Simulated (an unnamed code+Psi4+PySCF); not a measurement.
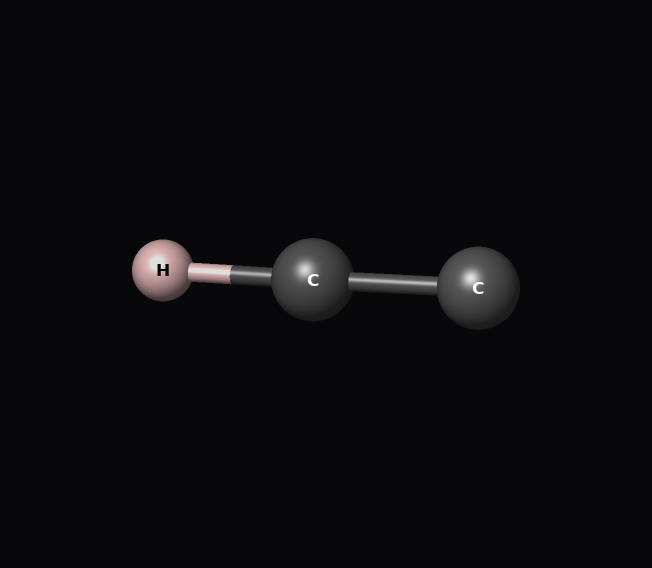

(Drawn from a calculation with the unnamed code+Psi4+PySCF.)

A ball-and-stick model of a molecule.

State: neutral, doublet. Geometry: a fixed input geometry, not necessarily a minimum.

**Count the atoms of each element.**

C2H, 3 atoms: 2 carbon and 1 hydrogen.

**How many bonds of each kind are drawn?**

1 C–C, 1 C–H. Sticks follow a distance rule.
